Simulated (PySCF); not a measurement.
## C2H5ClS2Si: NMR shielding calculation

C2H5ClS2Si, computed with GIAO PBE0/pcSseg-1 NMR shielding, non-relativistic, gas phase (PySCF 2.14.0).

The geometry comes from this level: GFN2-xTB, MD frame at 425 fs, 400 K. It belongs to a series of runs on one base structure; here: MD frame at 425 fs, 400 K. Figures and captions count atoms from 1; the log counts them from 0 in places.

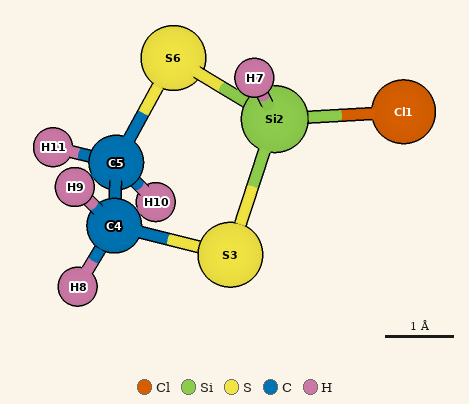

**Figure 1.** The input geometry (ball-and-stick view, seen at a tilt; atoms are numbered from 1 in the order of the input). Bond lengths as drawn: Cl–Si 2.01 Å, C–C 1.55 Å, C–H 1.07 to 1.11 Å, C–S 1.79 to 1.91 Å, H–Si 1.43 Å and S–Si 2.15 to 2.21 Å.

The input
```
{"job": {"kind": "nmr", "xc": "PBE0", "basis": "pcSseg-1", "pop": false}, "charge": 0, "multiplicity": 1}
Cl     3.031800    -1.264400    -1.368000
Si     1.399500    -1.486300    -0.217200
S     -0.434900    -1.496400    -1.345600
C     -1.322200    -0.564100     0.064100
C     -0.457900     0.528400     0.732800
S      1.111000    -0.010000     1.401400
H      1.296700    -2.725000     0.490600
H     -2.233100    -0.050100    -0.301300
H     -1.547800    -1.203700     0.903300
H     -0.232200     1.207700    -0.117700
H     -0.927200     1.124800     1.491900
```

The first line tells a small driver script what to run in PySCF; the rest is the geometry in Å.

Machine: 1 CPU thread, shared host.

Launch command:
```bash
OMP_NUM_THREADS=1 python <driver script> task.json out
```

Log
```
coarse grid: 11768 points
cycle   1  E = -1624.5932801278  dE =  6.485e-01  |g| = 3.337e-01  |ddm| = 3.264e+00
cycle   2  E = -1624.5828387831  dE =  1.044e-02  |g| = 3.996e-01  |ddm| = 9.609e-01
cycle   3  E = -1624.6262080661  dE = -4.337e-02  |g| = 4.343e-02  |ddm| = 5.581e-01
cycle   4  E = -1624.6267004890  dE = -4.924e-04  |g| = 1.475e-02  |ddm| = 7.429e-02
cycle   5  E = -1624.6267590034  dE = -5.851e-05  |g| = 2.409e-03  |ddm| = 2.081e-02
cycle   6  E = -1624.6267601299  dE = -1.127e-06  |g| = 9.834e-04  |ddm| = 3.717e-03
final grid: 96440 points
cycle   7  E = -1624.6651725717  dE = -1.821e-05  |g| = 8.846e-03  |ddm| = 2.329e-02
cycle   8  E = -1624.6651510949  dE =  2.148e-05  |g| = 1.243e-02  |ddm| = 1.973e-02
cycle   9  E = -1624.6651906870  dE = -3.959e-05  |g| = 8.930e-04  |ddm| = 1.273e-02
cycle  10  E = -1624.6651908801  dE = -1.930e-07  |g| = 2.136e-04  |ddm| = 1.296e-03
cycle  11  E = -1624.6651908931  dE = -1.303e-08  |g| = 3.633e-05  |ddm| = 3.252e-04
cycle  12  E = -1624.6651908934  dE = -3.356e-10  |g| = 1.447e-05  |ddm| = 6.910e-05
```

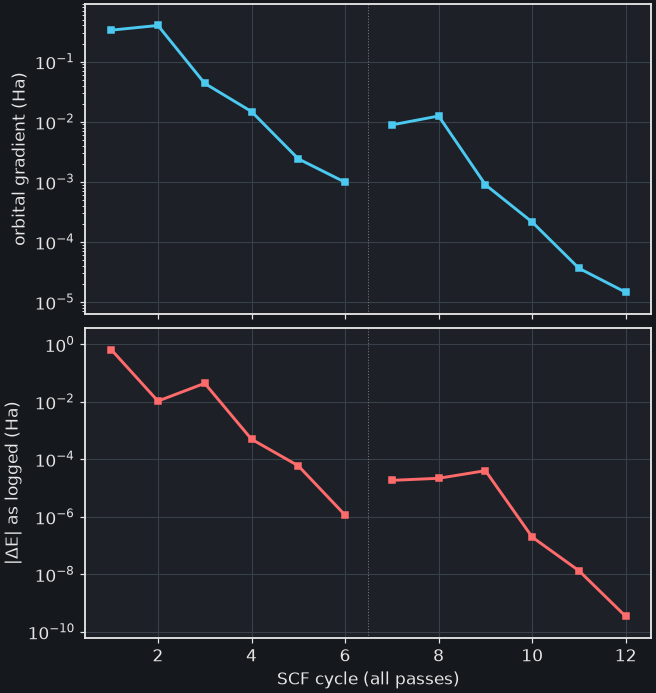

**Figure 2.** Convergence of the self-consistent field: orbital gradient and size of the energy change against the SCF cycle. The dotted line marks the change from a coarse to the final integration grid. The first 6 cycles use a coarse grid, the final grid takes over at cycle 7, and the field converges after 12 cycles in all.

```
converged SCF energy = -1624.6651908934

GIAO shielding tensors (ppm)
atom      isotropic    diamagn.    paramagn.     s11        s22        s33       span
  0 Cl     900.546    1146.691    -246.145    858.310    874.259    969.068    110.759
  1 Si     298.387     875.573    -577.185    219.792    321.307    354.062    134.270
  2 S      555.055    1056.484    -501.429    427.907    505.441    731.816    303.910
  3 C      129.713     250.307    -120.594     78.920    152.402    157.817     78.897
  4 C      149.990     253.793    -103.803    121.706    155.961    172.304     50.599
  5 S      566.632    1057.188    -490.557    429.432    553.072    717.392    287.960
  6 H       24.944      26.537      -1.593     21.368     22.183     31.281      9.913
  7 H       27.846      29.387      -1.541     20.809     26.199     36.530     15.722
  8 H       28.783      30.458      -1.675     22.760     27.649     35.940     13.180
  9 H       28.482      31.941      -3.459     23.249     26.827     35.369     12.120
 10 H       29.306      31.271      -1.965     22.387     27.438     38.094     15.708
```

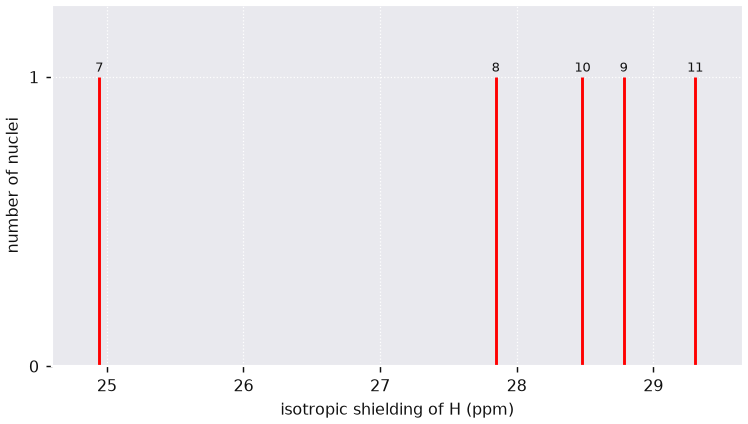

**Figure 3.** Isotropic shieldings of the hydrogen nuclei in this fixed geometry, labelled by atom number; shielding grows to the right, so chemical shift grows to the left. The least shielded is H7 (24.9 ppm), the most shielded H11 (29.3 ppm).

Key numbers

```csv
quantity,value
outcome,converged
total energy,−1624.665191 hartree
HOMO,−7.15 eV
LUMO,−0.82 eV
dipole moment,1.92 D
"isotropic shielding, Cl",900.5 ppm
"isotropic shielding, Si",298.4 ppm
"isotropic shielding, S",555.1 to 566.6 ppm
"isotropic shielding, C",129.7 to 150.0 ppm
"isotropic shielding, H",24.9 to 29.3 ppm
wall time,26 s
peak memory,0.76 GiB
```

Hardware used: one thread of AMD EPYC. The machine was shared with other jobs.
